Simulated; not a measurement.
Single-point calculation of FeP₂

FeP₂ (P-3m1, 3 atoms in the cell), computed with DFT r2SCAN, scalar-relativistic, plane waves, PAW, spin-polarised.

The structure was built on a prototype by a generator; it need not be a known phase. Figures and captions count atoms from 1; the log counts them from 0 in places.

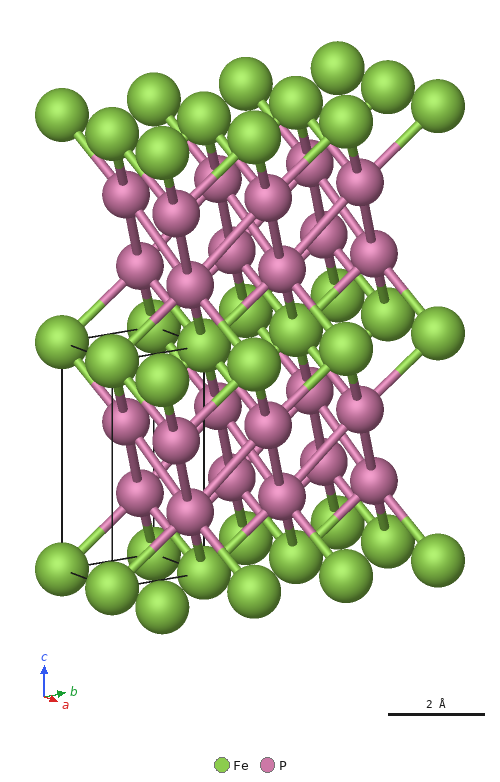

The structure (ball-and-stick view of the cell of the calculation, repeated 2 × 3 × 2, seen slightly off an axis). An atom can appear more than once, as a periodic image. Near neighbours in the periodic cell (some may lie outside the picture): Fe has 6 P at 2.31 Å; P has 3 Fe at 2.31 Å and 3 P at 2.46 Å.

**Input file**
```yaml
crystal:
  lattice:
    - [3.0082912807, 0.0, 0.0]
    - [-1.5041456404, 2.6052566711, 0.0]
    - [0.0, 0.0, 4.7904611554]
  atoms:
    - { symbol: Fe, position: [0.0, 0.0, 0.0], spin: 2.5 }
    - { symbol: P, position: [0.3333333333, 0.6666666667, 0.3176722082] }
    - { symbol: P, position: [0.6666666667, 0.3333333333, 0.6823277918] }
basis:
  ecutwfc: 500
  ecutrho_ratio: 4
kpoints:
  mp_grid: { grid: [12, 12, 8] }
hamiltonian:
  xc: r2scan
scf:
  occupations: { method: gaussian, width: 0.05 }
output:
  forces: true
  stress: true
  eigenvalues: true
  populations: true
  write_density: true
  write_potential: true
  elf: true
  volumetric_format: npy
magnetization:
  spin_polarized: true
```

Launch command:
```bash
dft run input.yaml --threads 2 --pin off --max-ram 2662MiB --backend cpu --events-out ev --progress --plain --runs-dir out
```

**The program's output**
```
Engine: dft, aarch64-unknown-linux-gnu
Pseudopotentials: kind: paw
Pseudopotential: Fe, paw, valence charge 16, recommended cutoff 500 eV (meta_gga), Fe.paw
Pseudopotential: P, paw, valence charge 5, recommended cutoff 500 eV (meta_gga), P.paw
Functional definition: r2SCAN
  parameter k0 = 0.174
  parameter k1 = 0.065
  parameter a1 = 4.9479
  exchange = r2scan_x(k0 = k0, k1 = k1, a1 = a1)
  correlation = r2scan_c
Crystal: 3 atoms, lattice volume = 37.545 Å³
Basis set: ecut = 500 eV, 965 PW (Γ), exchange–correlation on 96×96×144 points (64 copies of the dense FFT grid, shifted against one another)
Bands: 19, of which v1, the nominal top of the filled ones, is band 13 counted from 1 (12 counted from 0)
Symmetry: 12 space group operations
Space group: P-3m1 (ITA 164), of the structure as read, at distance tolerance 3.3e-5 Å
Magnetic group: BNS 164.85 (UNI 1315), of the structure as read, at distance tolerance 3.3e-5 Å
k-points: 131 of 1152
Non-local potential: Fe, projectors of the file, l = 0: 3, l = 1: 2, l = 2: 3, l = 3: 1
Non-local potential: P, projectors of the file, l = 0: 2, l = 1: 2, l = 2: 2
PAW form: soft (Blöchl's): semilocal exchange-correlation on the pseudo side does not see the compensation charge
PAW frozen core: Fe, regenerated for the run's functional (the file was generated under x = pbe(κ = 0.804, μ = 0.2195149727645171), c = pbe(β = 0.06672455060314922))
PAW frozen core: P, regenerated for the run's functional (the file was generated under x = pbe(κ = 0.804, μ = 0.2195149727645171), c = pbe(β = 0.06672455060314922))
PAW one-centre angular grid: Fe, 590 points (default); XC on 160 Gauss nodes
PAW one-centre angular grid: P, 302 points (default); XC on 160 Gauss nodes
Initial density: superposition of atomic densities (chi_scale 0.1, normalization cell)
Starting moments: Σ|m| = 2.5 μB on 1 of 3 sites
Initial wavefunctions: pseudopotential atomic-orbital guess
Functional: x = r2scan, c = r2scan; τ floored in thin density (d = 2e-4 eV/Å³)
SCF iter   1: F=—  HF=-6003.146689 eV  |F-HF|=—  |Δ(HF+E_count)|=         —  Δρ=3.90e-2 (↑3.26e-2 ↓3.90e-2)  dr2=1.05e0  dr2_τ=1.29e-2  dr2_m=8.26e-2  M=1.980 μB ∫|m|=2.507 μB  β_m=1.00  ethr=3.10e-3  ⟨swp⟩=6.1  Hψ=26116  notcnv=0
Mixer restart at iter 1: flushing history
preconditioner: auto → none  [metal: Δε(μ)=0.010 eV  Ē_g=9.801 eV  σ=0.050 eV  W_gap=0.11  n_scr=8 (ndim 8)  ℏωp=25.7 eV  f_vac=0.000  D(μ)=1.35/eV (n_scr^D=8)  sad-step TF]
SCF iter   2: F=—  HF=-6003.087745 eV  |F-HF|=—  |Δ(HF+E_count)|=   5.89e-2  Δρ=1.49e-2 (↑1.29e-2 ↓1.49e-2)  dr2=4.02e-1  dr2_τ=2.23e-3  dr2_m=3.88e-3  M=1.884 μB ∫|m|=2.531 μB  β_m=1.00  ethr=3.10e-3  ⟨swp⟩=2.7  Hψ=11174  notcnv=0  defer=338  κ⁻¹=1.0e0(r=1)
SCF iter   3: F=—  HF=-6003.460983 eV  |F-HF|=—  |Δ(HF+E_count)|=   3.73e-1  Δρ=9.18e-3 (↑8.60e-3 ↓9.18e-3)  dr2=8.35e-2  dr2_τ=6.73e-4  dr2_m=1.09e-3  M=1.858 μB ∫|m|=2.504 μB  β_m=1.00  ethr=1.55e-3  ⟨swp⟩=2.4  Hψ=7312  notcnv=0  defer=338  κ⁻¹=1.7e-1(r=2)
SCF iter   4: F=—  HF=-6003.802849 eV  |F-HF|=—  |Δ(HF+E_count)|=         —  Δρ=1.66e-2 (↑9.36e-3 ↓1.66e-2)  dr2=7.70e-2  dr2_τ=1.00e-3  dr2_m=4.65e-2  M=1.728 μB ∫|m|=2.288 μB  β_m=1.00  ethr=3.21e-4  ⟨swp⟩=2.5  Hψ=8624  notcnv=0  defer=344
Mixer restart at iter 4: flushing history
SCF iter   5: F=—  HF=-6003.968366 eV  |F-HF|=—  |Δ(HF+E_count)|=   1.66e-1  Δρ=6.65e-3 (↑6.65e-3 ↓5.75e-3)  dr2=1.68e-2  dr2_τ=3.36e-4  dr2_m=6.93e-3  M=1.694 μB ∫|m|=2.210 μB  β_m=1.00  ethr=2.96e-4  ⟨swp⟩=2.7  Hψ=9228  notcnv=0  defer=343  κ⁻¹=1.0e0(r=1)
SCF iter   6: F=—  HF=-6004.042800 eV  |F-HF|=—  |Δ(HF+E_count)|=   7.44e-2  Δρ=6.15e-3 (↑2.71e-3 ↓6.15e-3)  dr2=3.08e-2  dr2_τ=9.14e-5  dr2_m=2.10e-3  M=1.660 μB ∫|m|=2.137 μB  β_m=1.00  ethr=6.45e-5  ⟨swp⟩=2.0  Hψ=7365  notcnv=0  defer=352  κ⁻¹=1.9e-1(r=2)
SCF iter   7: F=—  HF=-6004.110601 eV  |F-HF|=—  |Δ(HF+E_count)|=   6.78e-2  Δρ=2.78e-3 (↑1.69e-3 ↓2.78e-3)  dr2=8.13e-3  dr2_τ=2.78e-5  dr2_m=2.21e-4  M=1.638 μB ∫|m|=2.086 μB  β_m=1.00  ethr=6.45e-5  ⟨swp⟩=2.2  Hψ=8099  notcnv=0  defer=354  κ⁻¹=1.0e-2(r=3)
SCF iter   8: F=—  HF=-6004.155458 eV  |F-HF|=—  |Δ(HF+E_count)|=   4.49e-2  Δρ=1.47e-3 (↑7.00e-4 ↓1.47e-3)  dr2=9.70e-4  dr2_τ=5.70e-6  dr2_m=1.80e-4  M=1.607 μB ∫|m|=2.026 μB  β_m=1.00  ethr=3.13e-5  ⟨swp⟩=2.0  Hψ=10722  notcnv=0  defer=348  κ⁻¹=3.1e-4(r=4)
SCF iter   9: F=—  HF=-6004.159056 eV  |F-HF|=—  |Δ(HF+E_count)|=   3.60e-3  Δρ=6.60e-4 (↑4.22e-4 ↓6.60e-4)  dr2=2.39e-4  dr2_τ=1.85e-6  dr2_m=1.04e-5  M=1.595 μB ∫|m|=2.007 μB  β_m=1.00  ethr=3.73e-6  ⟨swp⟩=2.3  Hψ=9185  notcnv=0  defer=345  κ⁻¹=2.0e-4(r=5)
SCF iter  10: F=—  HF=-6004.161035 eV  |F-HF|=—  |Δ(HF+E_count)|=   1.98e-3  Δρ=4.12e-4 (↑3.23e-4 ↓4.12e-4)  dr2=1.90e-5  dr2_τ=3.64e-7  dr2_m=2.80e-5  M=1.588 μB ∫|m|=1.995 μB  β_m=1.00  ethr=9.18e-7  ⟨swp⟩=2.0  Hψ=8428  notcnv=0  defer=345  κ⁻¹=7.6e-5(r=6)
SCF iter  11: F=—  HF=-6004.161428 eV  |F-HF|=—  |Δ(HF+E_count)|=   3.93e-4  Δρ=1.49e-4 (↑1.12e-4 ↓1.49e-4)  dr2=5.18e-6  dr2_τ=1.13e-7  dr2_m=3.16e-7  M=1.583 μB ∫|m|=1.985 μB  β_m=1.00  ethr=7.29e-8  ⟨swp⟩=2.4  Hψ=8670  notcnv=0  defer=346  κ⁻¹=1.2e-5(r=7)
SCF iter  12: F=—  HF=-6004.161548 eV  |F-HF|=—  |Δ(HF+E_count)|=   1.20e-4  Δρ=4.52e-5 (↑3.90e-5 ↓4.52e-5)  dr2=5.77e-7  dr2_τ=8.37e-9  dr2_m=9.19e-8  M=1.580 μB ∫|m|=1.979 μB  β_m=1.00  ethr=1.99e-8  ⟨swp⟩=2.5  Hψ=8791  notcnv=0  defer=347  κ⁻¹=2.2e-6(r=8)
SCF iter  13: F=—  HF=-6004.161551 eV  |F-HF|=—  |Δ(HF+E_count)|=   2.60e-6  Δρ=1.80e-5 (↑1.44e-5 ↓1.80e-5)  dr2=2.97e-7  dr2_τ=1.70e-9  dr2_m=9.27e-9  M=1.579 μB ∫|m|=1.978 μB  β_m=1.00  ethr=2.22e-9  ⟨swp⟩=2.2  Hψ=8445  notcnv=0  defer=347  κ⁻¹=2.8e-6(r=8)
SCF iter  14: F=—  HF=-6004.161553 eV  |F-HF|=—  |Δ(HF+E_count)|=   1.91e-6  Δρ=8.43e-6 (↑8.43e-6 ↓7.73e-6)  dr2=1.62e-8  dr2_τ=2.21e-10  dr2_m=1.15e-8  M=1.579 μB ∫|m|=1.978 μB  β_m=1.00  ethr=1.14e-9  ⟨swp⟩=2.0  Hψ=8253  notcnv=0  defer=347  κ⁻¹=7.5e-7(r=8)
SCF iter  15: F=—  HF=-6004.161553 eV  |F-HF|=—  |Δ(HF+E_count)|=   6.95e-7  Δρ=5.03e-6 (↑4.56e-6 ↓5.03e-6)  dr2=7.44e-9  dr2_τ=7.63e-11  dr2_m=2.95e-9  M=1.579 μB ∫|m|=1.978 μB  β_m=1.00  ethr=6.22e-11  ⟨swp⟩=2.5  Hψ=8822  notcnv=0  defer=347  κ⁻¹=5.0e-7(r=8)
SCF iter  16: F=—  HF=-6004.161554 eV  |F-HF|=—  |Δ(HF+E_count)|=   2.49e-7  Δρ=2.53e-6 (↑2.53e-6 ↓2.43e-6)  dr2=2.21e-9  dr2_τ=3.13e-11  dr2_m=2.90e-10  M=1.579 μB ∫|m|=1.978 μB  β_m=1.00  ethr=2.86e-11  ⟨swp⟩=2.5  Hψ=8993  notcnv=0  defer=347  κ⁻¹=9.0e-7(r=8)
SCF iter  17: F=-6004.161554 eV  HF=-6004.161554 eV  |F-HF|=4.01e-9  |Δ(HF+E_count)|=   2.41e-8  Δρ=3.13e-6 (↑1.29e-6 ↓3.13e-6)  dr2=7.42e-9  dr2_τ=4.10e-11  dr2_m=4.33e-10  M=1.579 μB ∫|m|=1.978 μB  ethr=8.49e-12  ⟨swp⟩=10.3  Hψ=31411  notcnv=0
SCF 1 converged in 17 iterations: F = -6004.161554 eV  dr2 = 7.42e-9
  greatest PAW one-centre occupation: 1.004 electrons in one spin orbital (limit 2), on the Fe atom at site 0 (counted from 0), in its partial waves of l = 1
```

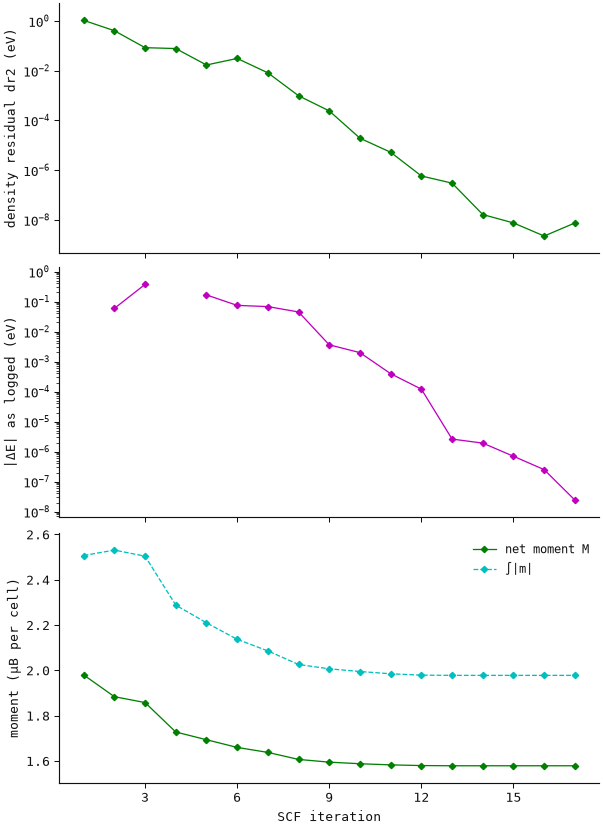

Convergence of the self-consistent field: density residual dr2, size of the energy change and magnetic moment against the SCF iteration. The residual comes down, with one marked jump up, by a factor of about 3, at step 17. The net moment goes from 2.0 to 1.6 μB per cell.

```
this state was not tested for a lower state beside it, because the mixer in use, unlike msr1, does not test its closes by its own steps (another_mixer; see scf.mixing.algorithm and scf.lower_state_search)
SCF converged after 17 iterations
Magnetization: 1.5791 μB (13.7896 up, 12.2104 down)
Absolute magnetization: 1.9788 μB (∫|ρ↑−ρ↓|, with the PAW one-centre terms)
Spin contamination: 0.1144 ħ² per cell (⟨S²⟩ above its minimum at these occupations)
Per-site moments (μB) at R_I (Å): [(1.7214865292904413, 0.9525508090515113), (-0.03701572197058931, 0.9525508090515113), (-0.037015721970589305, 0.9525508090515113)]
Free energy (F): -6004.161554 eV
Harris-Foulkes:  -6004.161554 eV  (|F-HF|=4.01e-9)
Internal energy: -6004.160253 eV  (E = F + TS)
E sigma→0 (E₀):  -6004.160903 eV
Entropy (-TS):   -0.001301 eV (-0.434 meV/atom)
Fermi energy:    14.460979 eV
--- Per-component energies (eV) ---
  E_band       = -235.421733
  E_kinetic    = 499.820991
  E_local      = -3113.405365  (includes V_loc(G=0)·N_el)
  E_nonlocal   = 284.635711
  E_hartree    = 1356.706838
  E_xc         = -233.197938
  E_vxc        = -303.745025  (∫ρ·V_xc dr)
  E_paw        = -2528.781204  (= ΣΔE_a)
  E_vpaw       = -334.732371  (= ΣTr[D̂ρ^β])
  E_aug_tail   = 0.000268  (compensation charges beyond the density's cutoff)
  E_vtau       = 18.596583  (kinetic-family band-sum trace: ∫τ·v_τ [+ j·A + Jᵃ·Aᵃ] dr)
  E_ewald      = -2269.468395
  E_core_change = -0.471159  (= ΣΔE_core)
  E_smearing   = -0.001301  (= −TS)
  E_closure    = -0.000000  (closes the sum)
  Σ components = -6004.161554   (vs F -6004.161554, Δ=0.00e0)
--- Forces (eV/Å), atoms counted from 1 ---
  atom   1  Fe    -0.00000000     0.00000000     0.00000000
  atom   2  P     -0.00000000    -0.00000000     0.14979389
  atom   3  P      0.00000000     0.00000000    -0.14979389
  max |Σ_I F_I| component: 3.70e-17 eV/Å
--- Stress (GPa, compression-positive) ---
        2.746358      -0.000000       0.000000
       -0.000000       2.746358       0.000000
        0.000000       0.000000      -3.058796
  P = ⅓ Tr σ = 0.8113 GPa (8.113 kbar)
--- Band table (eV; the first three rows and the last of 262) ---
  k-point 0 ↑: bands = ["-77.4126", "-42.1737", "-42.1737", "-42.0396", "-2.2339", "3.7999", "6.1877", "10.7422", "10.7422", "11.4510", "11.9723", "11.9723", "16.9069", "16.9069", "18.1481", "18.1481", "20.5936", "21.4373", "23.9607"]
  k-point 1 ↑: bands = ["-77.4126", "-42.1737", "-42.1737", "-42.0396", "-2.1602", "3.2244", "6.8869", "10.7524", "10.7524", "11.4409", "11.9619", "11.9619", "16.7295", "16.7295", "18.4145", "18.4145", "20.0732", "21.4704", "23.9652"]
  k-point 2 ↑: bands = ["-77.4126", "-42.1737", "-42.1737", "-42.0396", "-1.9583", "2.2868", "8.1730", "10.7773", "10.7773", "11.3976", "11.9371", "11.9371", "16.4303", "16.4303", "18.8652", "18.9622", "18.9622", "21.6305", "23.9715"]
  k-point 130 ↓: bands = ["-74.8114", "-39.6571", "-39.5475", "-39.5475", "3.6828", "3.6828", "7.8928", "7.8928", "7.9511", "10.1009", "12.4436", "12.4436", "15.0768", "15.0768", "15.6546", "19.9686", "19.9686", "22.4986", "22.9502"]
--- Löwdin populations: 3 sites ---
  site symbol       q [e]    m [muB]
     0     Fe     15.6150     1.7319
     1      P      5.0197    -0.0494
     2      P      5.0197    -0.0494
  spilling = 0.013295 (of n_electrons = 26.000000)
```

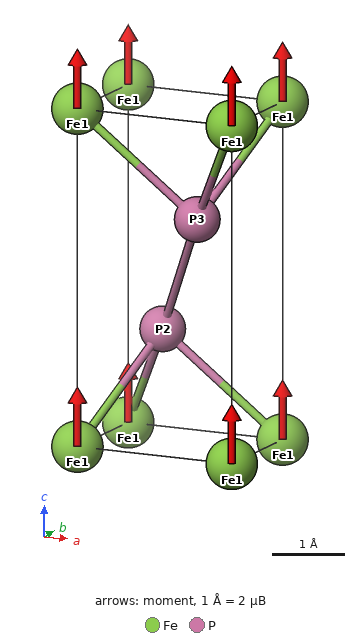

Magnetic moments of the sites as red arrows (ball-and-stick view of the cell of the calculation, seen slightly off an axis; atoms are numbered from 1 in the order of the input); small moments hardly show. The run is collinear, so the axis drawn is arbitrary. Site moments: Fe1 (1.72 μB). They are counted near the atoms and needn't add up to the moment of the cell.

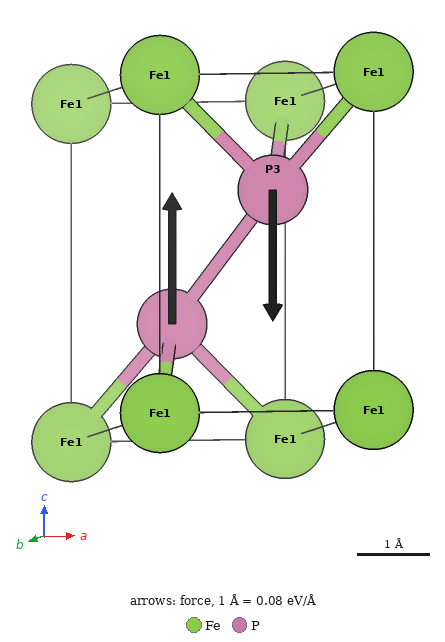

Forces on the atoms as black arrows (ball-and-stick view of the cell of the calculation, seen at an oblique angle; atoms are numbered from 1 in the order of the input). The largest act on P2, P3 (0.15 eV/Å). The geometry is not a stationary point of this energy.

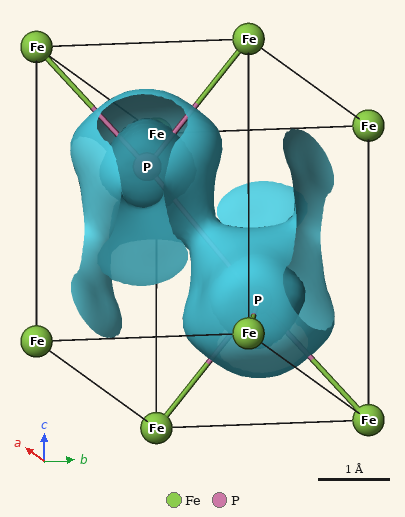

Isosurface of the electron localisation function at 0.65 (cyan), seen at an oblique angle. Only the valence region is drawn (cores and ρ < 0.01 e/Å³ removed). Sticks mark near contacts. The outline is the cell set on symmetry axes. Along the contacts the grid gives the following. Fe–P (2.31 Å): the ELF is about 0.50 at the midpoint. P–P (2.46 Å): the ELF peaks at about 0.80 between the atoms (a covalent bond). In a PAW calculation such maps are meaningful between the atoms, not at the nuclei.

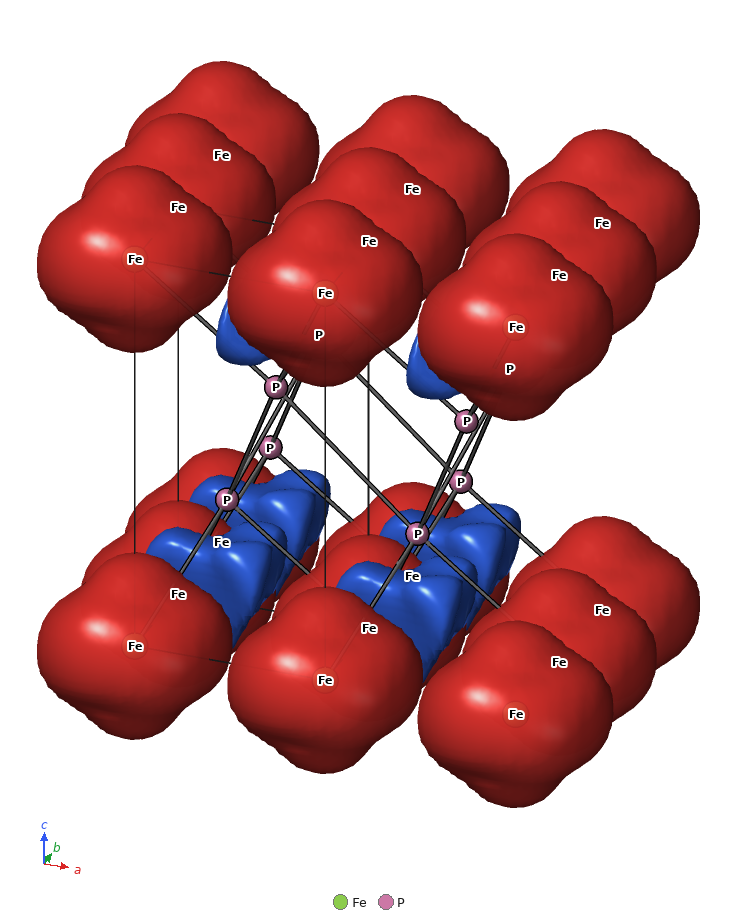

Isosurfaces of the spin density at +0.015 (red) and −0.015 e/Å³ (blue), seen slightly off an axis. Sticks mark near contacts. The outline is the cell set on symmetry axes. The cell of the calculation (3 atoms) carries 1.6 μB net.

**Results in brief**

```csv
quantity,value
outcome,converged
space group (tolerance 0.01 Å),P-3m1 (164)
electrons treated,26
free energy,−6004.1616 eV
Fermi energy,14.461 eV
gap on the k-point mesh,none (metallic)
net moment of the cell,1.58 μB
integrated absolute moment,1.98 μB
pressure,0.81 GPa
largest force (length of the vector),0.150 eV/Å
hardware,"2 threads of Arm Neoverse V2, 24 GiB of memory available, shared host"
wall time,20 s (CPU time 38 s)
peak memory,0.56 GiB
```

**Notes**

The program warns: the state was not tested for a lower one.
